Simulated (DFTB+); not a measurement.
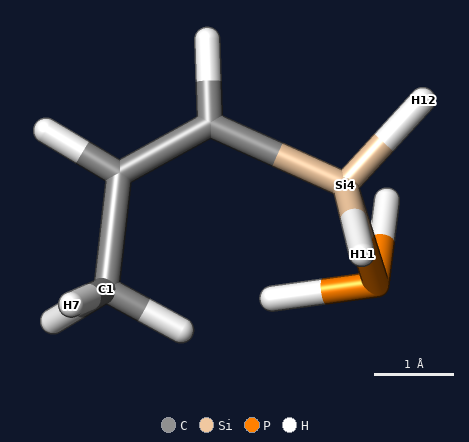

Figure 1. The structure as given in the input (stick view, seen at a tilt; atoms are numbered from 1 in the order of the input).

# Run report: C3H9PSi, single-point calculation

C3H9PSi, computed with GFN1-xTB, R-SCC, dispersion built in (DFTB+ 25.1).

The geometry comes from this level: GFN2-xTB.

### Input file (dftb_in.hsd)
```
# GFN1-XTB single point
Geometry = {
  TypeNames = {
    "C" "Si" "P" "H"
  }
  TypesAndCoordinates [Angstrom] = {
    1 -1.623710 0.415040 0.854150
    1 -0.249240 0.842880 1.236780
    1 0.881390 0.294450 0.806690
    2 1.045480 -1.140370 -0.407370
    3 0.417260 -0.594790 -2.501380
    4 -2.190110 1.266030 0.475420
    4 -2.151340 0.038200 1.730890
    4 -1.602420 -0.364240 0.095960
    4 -0.217050 1.673860 1.934590
    4 1.811350 0.711900 1.174910
    4 0.219690 -2.292740 -0.025810
    4 2.455550 -1.543190 -0.457660
    4 1.531440 0.178930 -2.768250
    4 -0.328280 0.514040 -2.148930
  }
}
Hamiltonian = xTB {
  Method = "GFN1-xTB"
  Charge = 0
  MaxSCCIterations = 100
  Mixer = DIIS {
    InitMixingParameter = 0.7
  }
}
Options = {
  WriteResultsTag = Yes
}
ParserOptions = {
  ParserVersion = 14
}
```

Run on 1 thread of Intel Xeon (Emerald Rapids), 128 GiB of memory available, shared host.

Command:
```bash
dftb+ > dftb.out
```

### What the program printed
```
|  DFTB+ development version (commit: a23bfb2)

Reading input file 'dftb_in.hsd'
Parser version: 14

--------------------------------------------------------------------------------

Processed input in HSD format written to 'dftb_pin.hsd'

Starting initialization...
--------------------------------------------------------------------------------
OpenMP threads:              1
Chosen random seed:          1627009847
Current stacksize:           unlimited
Mode:                        Static calculation
Self consistent charges:     Yes
SCC-tolerance:                 0.100000E-04
Max. scc iterations:                    100
Shell resolved Hubbard:      Yes
Spin polarisation:           No
Nr. of up electrons:            15.000000
Nr. of down electrons:          15.000000
Periodic boundaries:         No
Electronic solver:           Relatively robust
Mixer:                       DIIS mixer
Mixing parameter:                  0.700000
Nr. of chrg. vectors to mix:              6
Max. SCC-cycles:                        100
tblite library version:      0.3.0
-> parametrization:          GFN1-xTB
-> repulsion:                Yes
-> dispersion:               Yes
-> halogen bonding:          Yes
-> electrostatics:           Yes
   -> isotropic:             Yes
   -> anisotropic:           No
   -> third-order:           Yes
Electronic temperature:              0.950045E-03 H      0.258520E-01 eV
Initial charges:             Set automatically (system chrg:   0.000E+00)
Included shells:             C:  s, p
                            Si:  s, p, d
                             P:  s, p, d
                             H:  s, s2
Extra options:
                             Mulliken analysis

--------------------------------------------------------------------------------

***  Geometry step: 0

 iSCC Total electronic   Diff electronic      SCC error
    1   -0.15857443E+02    0.00000000E+00    0.11984709E+01
    2   -0.15766351E+02   -0.15857443E+02    0.13672589E+01
    3   -0.15218024E+02    0.91091554E-01    0.20258249E+01
    4   -0.11660737E+02    0.54832749E+00    0.30913262E+01
    5   -0.88450717E+02    0.35572871E+01    0.11094935E+02
    6   -0.11347675E+03   -0.76789981E+02    0.62094058E+01
    7   -0.15846456E+02   -0.25026029E+02    0.23431690E+00
    8   -0.15854071E+02    0.97630291E+02    0.26502219E+00
    9   -0.15839735E+02   -0.76152318E-02    0.23249121E+00
   10   -0.15461965E+02    0.14335593E-01    0.10332831E+01
   11   -0.15842864E+02    0.37776990E+00    0.26727518E+00
   12   -0.15863347E+02   -0.38089923E+00    0.66755211E-01
   13   -0.15863558E+02   -0.20482460E-01    0.51228495E-01
   14   -0.15863517E+02   -0.21156019E-03    0.41696137E-01
   15   -0.15863943E+02    0.41528760E-04    0.98372827E-02
   16   -0.15863989E+02   -0.42618926E-03    0.25429801E-02
   17   -0.15863991E+02   -0.45697914E-04    0.34486494E-03
   18   -0.15863991E+02   -0.22110315E-05    0.17339708E-03
   19   -0.15863991E+02   -0.44674902E-07    0.42756236E-04
   20   -0.15863991E+02   -0.67411801E-08    0.36735564E-04
   21   -0.15863991E+02   -0.36351189E-09    0.33009141E-04
   22   -0.15863991E+02    0.19533175E-09    0.15850985E-04
   23   -0.15863991E+02   -0.42656367E-09    0.18246936E-05

Total Energy:                      -15.6630962856 H         -426.2145 eV
Extrapolated to 0K:                -15.6630962856 H         -426.2145 eV
Total Mermin free energy:          -15.6630962856 H         -426.2145 eV
Force related energy:              -15.6630962856 H         -426.2145 eV

--------------------------------------------------------------------------------
--------------------------------------------------------------------------------
SCC                                    +       0.02 ( 83.4%)       0.02 ( 85.7%)
--------------------------------------------------------------------------------
Missing                                +       0.00 ( 16.6%)       0.00 ( 14.3%)
Total                                  =       0.03 (100.0%)       0.03 (100.0%)
--------------------------------------------------------------------------------
```

### File detailed.out
```
Fermi distribution function

Calculation with static geometry

********************************************************************************
 iSCC Total electronic   Diff electronic      SCC error
   23   -0.15863991E+02   -0.42656367E-09    0.18246936E-05
********************************************************************************

 Total charge:    -0.00000000

 Atomic gross charges (e)
 Atom           Charge
    1      -0.08417270
    2       0.01429954
    3      -0.14562286
    4       0.17665894
    5      -0.07905261
    6       0.03839376
    7       0.04281586
    8       0.03994888
    9       0.02123923
   10       0.04366179
   11      -0.07218347
   12      -0.07184339
   13       0.03961362
   14       0.03624341

Nr. of electrons (up):     30.00000000
Atom populations (up)
 Atom       Population
    1       4.08417270
    2       3.98570046
    3       4.14562286
    4       3.82334106
    5       5.07905261
    6       0.96160624
    7       0.95718414
    8       0.96005112
    9       0.97876077
   10       0.95633821
   11       1.07218347
   12       1.07184339
   13       0.96038638
   14       0.96375659

l-shell populations (up)
 Atom Sh.   l       Population
    1   1   0       1.00581730
    1   2   1       3.07835540
    2   1   0       1.06907191
    2   2   1       2.91662855
    3   1   0       1.07823214
    3   2   1       3.06739072
    4   1   0       1.27993697
    4   2   1       1.92855469
    4   3   2       0.61484940
    5   1   0       1.73664990
    5   2   1       3.29568750
    5   3   2       0.04671522
    6   1   0       0.94745103
    6   2   0       0.01415521
    7   1   0       0.94324394
    7   2   0       0.01394020
    8   1   0       0.94523891
    8   2   0       0.01481222
    9   1   0       0.96631770
    9   2   0       0.01244307
   10   1   0       0.94401251
   10   2   0       0.01232570
   11   1   0       1.07399083
   11   2   0      -0.00180737
   12   1   0       1.07394725
   12   2   0      -0.00210386
   13   1   0       0.95196938
   13   2   0       0.00841699
   14   1   0       0.95352327
   14   2   0       0.01023332

Orbital populations (up)
 Atom Sh.   l   m       Population  Label
    1   1   0   0       1.00581730  s
    1   2   1  -1       1.02985765  p_y
    1   2   1   0       1.03092411  p_z
    1   2   1   1       1.01757364  p_x
    2   1   0   0       1.06907191  s
    2   2   1  -1       0.98009565  p_y
    2   2   1   0       0.97013141  p_z
    2   2   1   1       0.96640148  p_x
    3   1   0   0       1.07823214  s
    3   2   1  -1       1.06309565  p_y
    3   2   1   0       1.03493104  p_z
    3   2   1   1       0.96936403  p_x
    4   1   0   0       1.27993697  s
    4   2   1  -1       0.65332170  p_y
    4   2   1   0       0.62247535  p_z
    4   2   1   1       0.65275764  p_x
    4   3   2  -2       0.17723778  d_xy
    4   3   2  -1       0.08137204  d_yz
    4   3   2   0       0.11648883  d_z2
    4   3   2   1       0.11896757  d_xz
    4   3   2   2       0.12078319  d_x2-y2
    5   1   0   0       1.73664990  s
    5   2   1  -1       1.09535493  p_y
    5   2   1   0       1.25050452  p_z
    5   2   1   1       0.94982805  p_x
    5   3   2  -2       0.01053274  d_xy
    5   3   2  -1       0.00970608  d_yz
    5   3   2   0       0.00294078  d_z2
    5   3   2   1       0.00152150  d_xz
    5   3   2   2       0.02201410  d_x2-y2
    6   1   0   0       0.94745103  s
    6   2   0   0       0.01415521  s2
    7   1   0   0       0.94324394  s
    7   2   0   0       0.01394020  s2
    8   1   0   0       0.94523891  s
    8   2   0   0       0.01481222  s2
    9   1   0   0       0.96631770  s
    9   2   0   0       0.01244307  s2
   10   1   0   0       0.94401251  s
   10   2   0   0       0.01232570  s2
   11   1   0   0       1.07399083  s
   11   2   0   0      -0.00180737  s2
   12   1   0   0       1.07394725  s
   12   2   0   0      -0.00210386  s2
   13   1   0   0       0.95196938  s
   13   2   0   0       0.00841699  s2
   14   1   0   0       0.95352327  s
   14   2   0   0       0.01023332  s2

Fermi level:                        -0.3288335838 H           -8.9480 eV
Band energy:                       -15.9477958593 H         -433.9616 eV
TS:                                  0.0000000000 H            0.0000 eV
Band free energy (E-TS):           -15.9477958593 H         -433.9616 eV
Extrapolated E(0K):                -15.9477958593 H         -433.9616 eV
Input / Output electrons (q):     30.0000000000     30.0000000000

Energy H0:                         -15.8670263042 H         -431.7638 eV
Energy SCC:                          0.0030351836 H            0.0826 eV
Total Electronic energy:           -15.8639911207 H         -431.6812 eV
Repulsive energy:                    0.2069085369 H            5.6303 eV
Halogen correction energy:           0.0000000000 H            0.0000 eV
Total energy:                      -15.6630962856 H         -426.2145 eV
Extrapolated to 0:                 -15.6630962856 H         -426.2145 eV
Total Mermin free energy:          -15.6630962856 H         -426.2145 eV
Force related energy:              -15.6630962856 H         -426.2145 eV

Non-constrained calculation

SCC converged

Dipole moment:   -0.19229980    0.67071442    0.42505737 au
Dipole moment:   -0.48877738    1.70478615    1.08038815 Debye
```

### File band.out
```
 KPT            1  SPIN            1  KWEIGHT    1.0000000000000000
     1    -19.8987  2.00000
     2    -17.7726  2.00000
     3    -17.1643  2.00000
     4    -16.5925  2.00000
     5    -15.4122  2.00000
     6    -15.1212  2.00000
     7    -14.5721  2.00000
     8    -13.8294  2.00000
     9    -13.5200  2.00000
    10    -13.4235  2.00000
    11    -12.6782  2.00000
    12    -12.4258  2.00000
    13    -12.0437  2.00000
    14    -11.8338  2.00000
    15    -10.6927  2.00000
    16     -7.2033  0.00000
    17     -5.5836  0.00000
    18     -4.5854  0.00000
    19     -4.4087  0.00000
    20     -4.0257  0.00000
    21     -3.6049  0.00000
    22     -3.2147  0.00000
    23     -2.6743  0.00000
    24     -2.2753  0.00000
    25     -2.1555  0.00000
    26     -1.7531  0.00000
    27     -1.6735  0.00000
    28     -1.4035  0.00000
    29     -1.3274  0.00000
    30     -1.1368  0.00000
    31     -0.5196  0.00000
    32     -0.1379  0.00000
    33     -0.0471  0.00000
    34      3.8970  0.00000
    35      5.0589  0.00000
    36      5.9132  0.00000
    37      6.5049  0.00000
    38      7.2259  0.00000
    39      7.8854  0.00000
    40      9.2462  0.00000
    41     11.5750  0.00000
    42     12.6814  0.00000
    43     16.4202  0.00000
    44     19.0559  0.00000
    45     29.2467  0.00000
    46     33.8751  0.00000
    47     36.0906  0.00000
    48     40.2098  0.00000
```

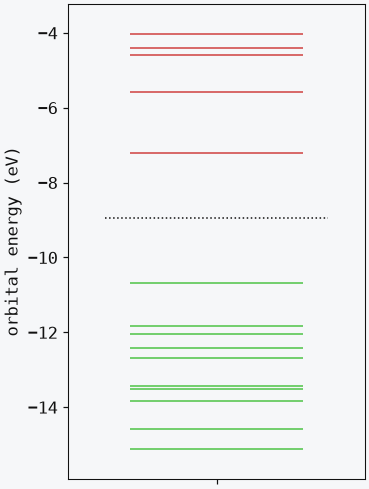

Figure 2. Orbital energies near the frontier; the dotted line parts filled from empty levels, and levels within 0.02 eV of each other stand side by side. Highest filled −10.69 eV, lowest empty −7.20 eV, 3.49 eV apart.

### Key numbers

| quantity | value |
| --- | --- |
| outcome | converged |
| total energy | −15.663096 hartree |
| basis functions | 48 |
| HOMO | −10.69 eV |
| LUMO | −7.20 eV |
| dipole moment | 2.08 D |
| peak memory | 0.071 GiB |

### Notes

Settings chosen away from the usual ones: mixer_damping.

Run time: the DFTB+ run behind this (14 atoms in its input) needed 0.08 s on one thread of Intel Xeon Platinum 8559C (Emerald Rapids). The machine was shared with other jobs, which can slow a run.
